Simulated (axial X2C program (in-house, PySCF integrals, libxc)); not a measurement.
# FrCo: relativistic diatomic calculation

FrCo, single determinant with Ω = 4. The distance is the PBE0 minimum at charge 0. Computed at this level: expectation values, HF and Kohn-Sham, two-component X2C with atomic mean-field Coulomb and Gaunt terms, Fr dyall-cv3z, Co dyall-cv3z (cores contracted) (axial X2C program (in-house, PySCF integrals, libxc)).

The input:
```
{"zs": [87, 27], "q": 0, "bas": ["dyall-cv3z", "dyall-cv3z"], "r0": 3.34, "levels": ["PBE0", "HF", "BHandHLYP", "LDA", "BP86"], "nst": 2}
```

The line is the task of a batch: nuclear charges, charge, bases, the levels to run, a first guess of the distance and further settings. This report covers the levels named above. The log is that of the reference distance, started from orbitals converged before.

Hardware: 1 thread of Arm Neoverse V2, 24 GiB of memory available, shared host.

Launched within a batch (the task file carries these settings):
```bash
python <driver script> task.json out
```

Output:
```
two-component X2C + atomic mean field  PBE0
basis functions 289  fitting functions 1524  grid points 5805
iter        total energy     max residual
   1     -25673.302328704     6.97e-05
   2     -25673.302328705     8.03e-06
converged
one-electron -35748.94581833  Coulomb 10212.97163487  exact exchange -122.70657696  xc functional -376.00987177  nuclear repulsion 386.75708415  atomic mean-field constant -25.36878067
```

Expectation values by level of theory:

```tsv
quantity	PBE0	HF	BHandHLYP	LDA	BP86
effective field for an electron dipole moment (GV/cm)	−4.43	−5.01	−3.18	−2.89	−3.87
field gradient at the first nucleus (a.u.)	−0.802	−0.341	−0.864	−1.02	−0.938
field gradient at the second nucleus (a.u.)	−1.04	−1.06	−1.08	−0.962	−0.968
A∥/gI, first nucleus (MHz)	−157	−543	−134	−137	−140
A∥/gI, second nucleus (MHz)	414	472	395	426	423
```

Each column comes from one determinant with 2 or more unpaired spinors, which can mix states, in a basis with contracted cores. The levels disagree widely: A∥/gI at the first nucleus runs from −543 to −134 MHz and the field gradient at the first nucleus runs from −1.02 to −0.341 a.u. They may not all have settled in the same state, and these values aren't reliable properties of the molecule.

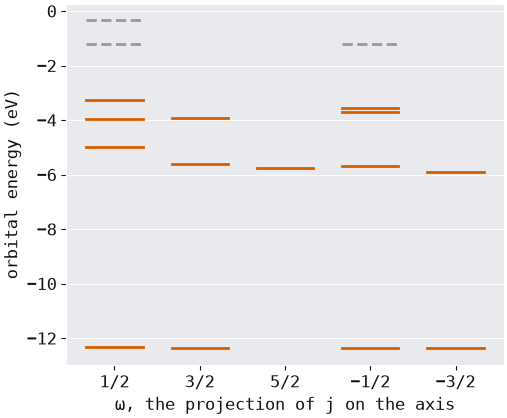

Figure 1. Orbital energies (PBE0) near the frontier at 3.21 Å, filled (solid) and empty (dashed). The highest filled spinor (1/2; 95 % Co d, 3 % Fr d) lies at −3.26 eV, the lowest empty one (1/2; 54 % Fr s, 26 % Fr p) at −1.23 eV.

Results in brief:

```
   quantity                                            value
    outcome  converged; the levels of theory disagree widely
  wall time                                             11 s
peak memory                                         0.73 GiB
```
